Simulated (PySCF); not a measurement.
C₅H₄F₃NS (SMILES Cc1cc(C(F)(F)F)sn1)

Input

```
{"job": {"kind": "nmr", "xc": "PBE0", "basis": "pcSseg-1"}, "charge": 0, "multiplicity": 1}
C     -2.563422    -0.161770    -0.101560
C     -1.164706     0.339610     0.048180
C      0.009161    -0.463550    -0.104727
C      1.133356     0.288630     0.101385
C      2.556092    -0.168688     0.021392
F      3.230934     0.139795     1.130587
F      2.624397    -1.488893    -0.146086
F      3.195669     0.404086    -1.000203
S      0.675534     1.904125     0.462032
N     -0.943625     1.602567     0.344313
H     -3.271108     0.661820     0.052760
H     -2.776373    -0.954973     0.631761
H     -2.723783    -0.586433    -1.104459
H      0.019186    -1.525762    -0.347996
```

Launched as:

```sh
OMP_NUM_THREADS=1 python probes_run.py task.json out
```

Geometry: PBE0-D3(BJ)/def2-SVP.

All numbers below come from PBE0/pcSseg-1, SCF density, gas phase, non-relativistic (PySCF).

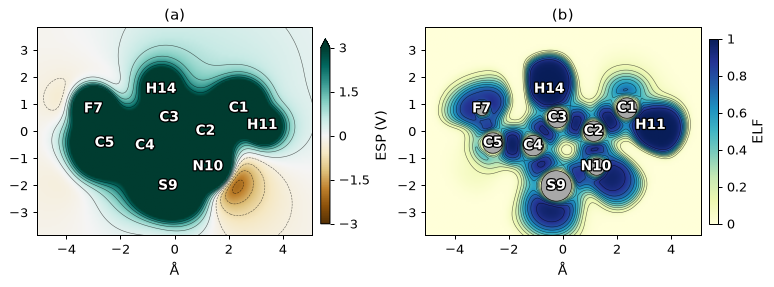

Figure 1. (a) electrostatic potential; (b) ELF on the plane of atoms C3, C4 and C5. Grey discs cover the atomic cores in the ELF map.

Interpret the plot.

Answer. The section cuts through C, F, S, N and H sites.
C–N (1.32 Å): the ELF peaks at about 0.90 between the atoms (localised, covalent bonding).
C–F (1.33 Å): the ELF peaks at about 0.85 between the atoms, as expected for a polar covalent bond.
C–C (1.37 Å): the ELF peaks at about 0.95 between the atoms: a covalent bond.
S–N (1.65 Å): the ELF peaks at about 0.85 between the atoms; a covalent bond.
C–S (1.72 Å): the ELF peaks at about 0.90 between the atoms (localised, covalent bonding).
The ELF also peaks beside S9, N10 and F7, away from the bonds: lone-pair regions.
In this plane, outside the dense part of the molecule, the potential is most negative (−2.1 V) near N10.

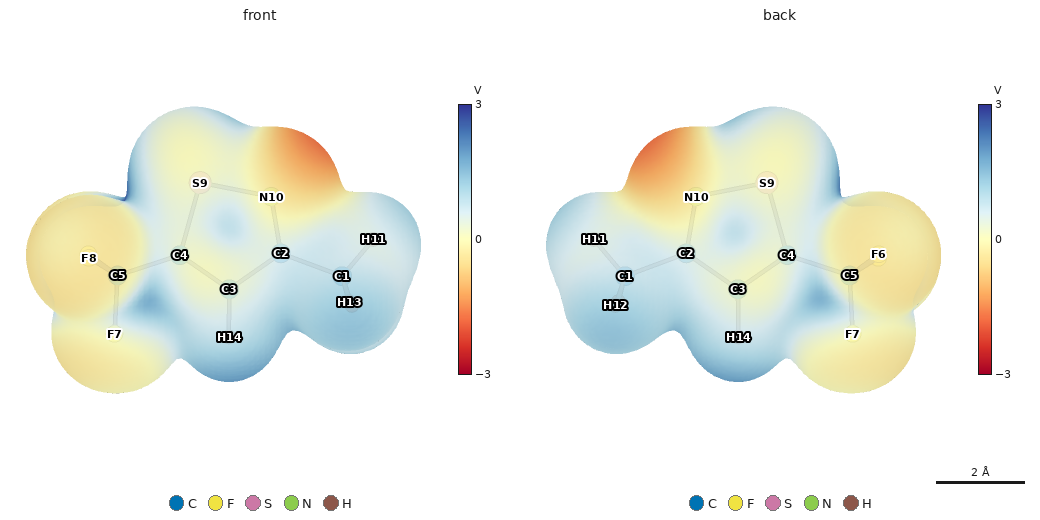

Figure 2. The molecular electrostatic potential painted on the density surface at 0.004 e/bohr³, seen from the front and from behind; the colour scale runs from red (negative) to blue (positive).

Which sites attract a positive test charge, and which a negative one?

Answer. A positive charge is drawn to the negative regions and a negative charge to the positive ones. The most negative region (about −1.6 V) lies over N10, the most positive (about +2.4 V) over C5 and S9. N10 is a likely acceptor of a hydrogen bond.

How polar is the molecule by this calculation?

Answer. Its dipole moment is 2.25 D.

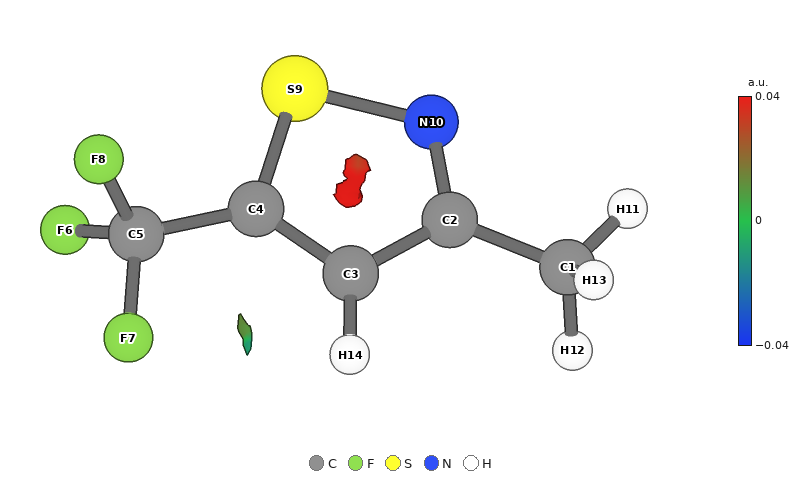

Figure 3. Non-covalent interaction (NCI) plot: the surface where the reduced density gradient is 0.5, for densities under 0.05 a.u., coloured by sign(λ₂)ρ; seen at a tilt.

Which non-covalent interactions does the plot reveal?

Answer. Between C3 and H14 on one side and F7 and C5 on the other: a weak contact (green); inside the ring or cage of C2, C3, C4, S9 and N10: steric crowding (red).

Timing: the PBE0/pcSseg-1 NMR shielding run behind this (14 atoms in its input) needed 36 s of wall time on one thread of Arm Neoverse V1, with a peak memory of 1 GiB. The host was shared with other jobs.
